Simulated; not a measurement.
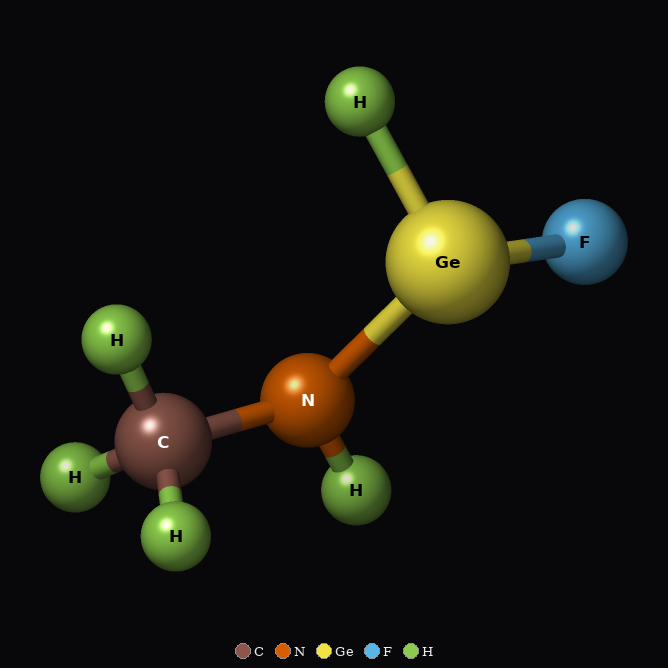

The picture shows the input geometry.

Input:

```yaml
crystal:
  periodic: [false, false, false]
  atoms:
    - {symbol: C, position_ang: [-0.507159, 0.839983, -0.796502]}
    - {symbol: N, position_ang: [0.182606, -0.356471, -0.366463]}
    - {symbol: Ge, position_ang: [0.159694, -0.915765, 1.378923]}
    - {symbol: F, position_ang: [1.272355, -2.269400, 1.340204]}
    - {symbol: H, position_ang: [-1.567516, 0.684482, -1.028684]}
    - {symbol: H, position_ang: [-0.444899, 1.603261, -0.016620]}
    - {symbol: H, position_ang: [-0.023751, 1.251692, -1.687724]}
    - {symbol: H, position_ang: [0.160817, -1.100362, -1.050598]}
    - {symbol: H, position_ang: [0.856252, 0.216380, 2.210265]}
basis:
  gaussian: {orbitals: "6-31G*"}
magnetization: {spin_polarized: true, initial_magnetization: 1}
hamiltonian: {xc: {name: revPBE}, dispersion: d4}
md: {timestep: 0.5 fs, n_steps: 50, ensemble: nve, temperature: 300, initial_velocities: maxwell_boltzmann, seed: 368}
```

Command:

```sh
dft run in.yaml --threads 4 --pin off --events-out ev --progress --plain --max-ram 10444MiB
```

Result (its end):

```
mean field -61829.55417512 eV, -2272.1942063588 hartree, gradient 7.2e-6 eV, S^2 0.753710; 0 other end points of the search recorded, 0 dependent functions left out
the calculation of the forces begins
reference -61829.55421795 eV, -2272.1942079326 hartree; 30, 29 occupied and 60, 61 virtual orbitals, 1058 factors
1058 factors; their error is unknown
mean field -61829.55417512 eV, -2272.1942063588 hartree, gradient 2.0e-5 eV, S^2 0.753710; 1 other end points of the search recorded, 0 dependent functions left out
the calculation of the forces begins
reference -61829.55421795 eV, -2272.1942079326 hartree; 30, 29 occupied and 60, 61 virtual orbitals, 1058 factors
md step    50: t =    25.00 fs  T =   122.0 K  F+E_penalty+E_count = -61830.04752821 eV  E_kin = 0.110351 eV  conserved = -61829.93717751 eV  (33 SCF iters, 3 dispersion substeps)
Total energy: -61830.04757104 eV, -2272.2123383241 hartree
Atom 0 at    -0.476771     0.882856    -0.875136 Å, force     2.089888     0.777864    -0.165195 eV/Å
Atom 1 at     0.157983    -0.370174    -0.438148 Å, force    -0.454165    -0.164328     0.245039 eV/Å
Atom 2 at     0.142149    -0.921371     1.429260 Å, force     0.942823     0.224064    -0.570736 eV/Å
Atom 3 at     1.331847    -2.279857     1.274390 Å, force    -0.459667     0.394660     0.194393 eV/Å
Atom 4 at    -1.443022     0.739556    -1.289085 Å, force    -1.372330    -0.301661    -0.894440 eV/Å
Atom 5 at    -0.638844     1.605341    -0.041716 Å, force     0.538607    -0.243730    -0.149287 eV/Å
Atom 6 at     0.226477     1.357862    -1.681632 Å, force    -1.124788    -0.406217     1.136561 eV/Å
Atom 7 at    -0.055781    -1.122359    -1.126339 Å, force     0.256677     0.276710     0.509414 eV/Å
Atom 8 at     1.015008     0.355636     2.111988 Å, force    -0.417044    -0.557362    -0.305748 eV/Å
Dipole moment:    -0.464411     0.370054    -0.342938 e Å
```

The calculation finished and met its thresholds.

Run time: the run behind this (9 atoms in its input) needed 36 s of wall time on 4 threads of Intel Xeon 6975P-C. The host was shared with other jobs. The program was a development build.
